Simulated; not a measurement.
# Calculations on CH4N2S

## 1. Relaxation

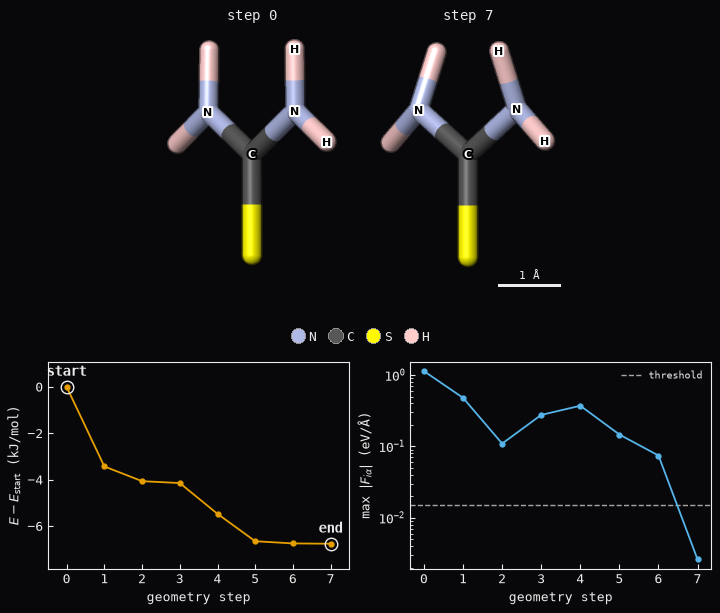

First and last geometry of a relaxation of CH$_{4}$N$_{2}$S, with the history of the run. The picture is a stick view, seen from a free direction.

The run was meant to prepare an end point of a later path (torsion) calculation, from a guessed geometry; whether the relaxed structure still is that end point isn't judged here.

Theory: RKS B3LYP/cc-pVDZ.

Input file:
```yaml
crystal:
  periodic: [false, false, false]
  atoms:
    - { symbol: "N", position_ang: [0.09417, 1.12409, -0.35137] }
    - { symbol: C, position_ang: [-0.19919, -0.19284, -0.34463] }
    - { symbol: "N", position_ang: [0.13487, -0.89794, 0.75606] }
    - { symbol: S, position_ang: [-0.93468, -0.91267, -1.63216] }
    - { symbol: H, position_ang: [-0.12299, 1.64974, -1.17865] }
    - { symbol: H, position_ang: [0.57526, 1.57514, 0.4073] }
    - { symbol: H, position_ang: [-0.10407, -1.87256, 0.78001] }
    - { symbol: H, position_ang: [0.55663, -0.47297, 1.56345] }
basis:
  gaussian: { orbitals: cc-pVDZ }
hamiltonian:
  xc: b3lyp
relax:
  f_tol: 0.015
  max_steps: 40
output:
  orbitals: {}
```

Launched with:
```bash
dft run input.yaml --threads 1 --pin off --max-ram 2048MiB --backend cpu --events-out ev --progress --plain --runs-dir out
```

**What do the curves and the structures tell?**

It converged. After 7 geometry steps the energy has fallen by 6.76 kJ/mol. Largest force component: 1.1 eV/Å at the start, 0.0026 eV/Å at the end. The largest moves after the best rigid fit, 0.23 Å, are those of H6 and H8. By element the largest moves are H 0.23 Å, N 0.13 Å, S 0.03 Å. C stays in place. Near-neighbour distances that change, for instance: C2–S4 1.648 → 1.677 Å, C2–N3 1.349 → 1.369 Å, N1–H6 1.005 → 1.017 Å, N1–H5 1.004 → 1.014 Å. Among the angles between lasting bonds that change: H5–N1–H6 119.4° → 115.5°, C2–N1–H6 122.6° → 118.7°, C2–N1–H5 117.9° → 114.6°. Cost: 28 s on 1 thread of Arm Neoverse V1, with other jobs on the host, peak memory 0.15 GiB.

## 2. Relaxation

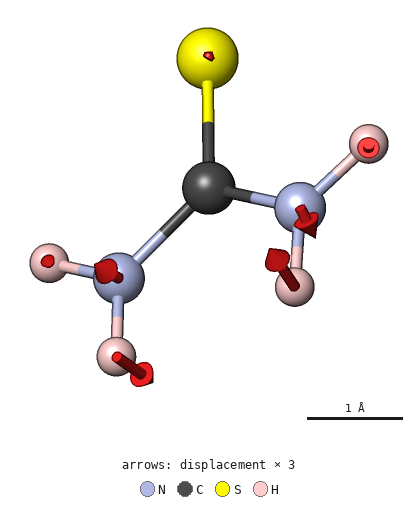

A relaxation of CH$_{4}$N$_{2}$S. The starting structure is drawn; red arrows show the displacements, 3 times their true length. The two geometries are superimposed by the best rigid fit.

The picture is a ball-and-stick view, seen at a tilt.

The run was meant to prepare an end point of a later path (torsion) calculation, from a guessed geometry; whether the relaxed structure still is that end point isn't judged here.

All numbers below come from an electronic-structure code, RKS B3LYP/cc-pVDZ.

Input
```yaml
crystal:
  periodic: [false, false, false]
  atoms:
    - { symbol: "N", position_ang: [0.09417, 1.12409, -0.35137] }
    - { symbol: C, position_ang: [-0.19919, -0.19284, -0.34463] }
    - { symbol: "N", position_ang: [-0.80333, -0.70018, -1.43911] }
    - { symbol: S, position_ang: [0.16403, -1.1442, 0.95145] }
    - { symbol: H, position_ang: [-0.12299, 1.64974, -1.17865] }
    - { symbol: H, position_ang: [0.57526, 1.57514, 0.4073] }
    - { symbol: H, position_ang: [-1.00071, -1.68425, -1.45304] }
    - { symbol: H, position_ang: [-1.00659, -0.14427, -2.25152] }
basis:
  gaussian: { orbitals: cc-pVDZ }
hamiltonian:
  xc: b3lyp
relax:
  f_tol: 0.015
  max_steps: 40
output:
  orbitals: {}
```

Command:
```bash
dft run input.yaml --threads 1 --pin off --max-ram 2048MiB --backend cpu --events-out ev --progress --plain --runs-dir out
```

Which element moves most?

Answer. Hydrogen: up to 0.26 Å, against 0.16 Å for nitrogen.

Describe the change and its energy.

Answer. After 8 geometry steps the energy has fallen by 2.36 kcal/mol. The largest force component goes from 1.1 to 0.0051 eV/Å. H8 moves most after the best rigid fit: 0.26 Å. By element the largest moves are H 0.26 Å, N 0.16 Å, S 0.03 Å, C 0.01 Å. Some distances before and after: C2–S4 1.648 → 1.677 Å, C2–N3 1.349 → 1.369 Å, N1–H5 1.004 → 1.016 Å, N3–H8 1.005 → 1.016 Å. Bond angles that change, for instance: C2–N1–H6 122.6° → 114.6°, H5–N1–H6 119.4° → 115.5°, C2–N3–H8 122.6° → 118.7°.

## 3. Path

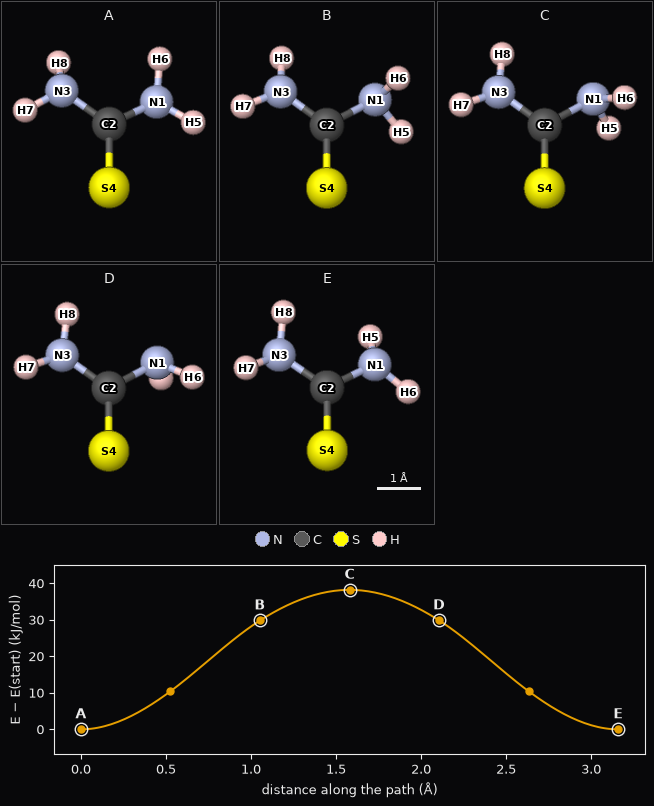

A search for the minimum-energy path of CH₄N₂S by the nudged elastic band. Images are numbered from 0 (start) to 6 (end). Frames A to E are images 0, 2, 3, 4, 6. A ball-and-stick model, seen at a tilt.

Method: RKS B3LYP/cc-pVDZ. Set-up: 5 movable images; climbing image; force threshold 0.05 eV/Å; iteration limit 60; starting path through a guess of the saddle point.

### Read off the barrier and say what moves.

The barrier is about 38.2 kJ/mol in both directions, with image 3 at the top; the ends have the same energy. The motion is a rotation about the N1–C2 bond by about 165°. No bond forms or breaks between the ends. Bond angles that change up to the highest image, for instance: H5–N1–H6 115.5° → 102.6°, C2–N1–H6 118.7° → 106.3°. The band converged in 8 iterations. The largest component of the band force went from 14 to 0.035 eV/Å. The climbing image converged on the top of the path. Its vibrational analysis gives one imaginary mode (335i cm⁻¹), as a transition state must have.

The run took 2.2 min on 1 thread of Arm Neoverse V1, with other jobs on the host, peak memory 0.15 GiB.
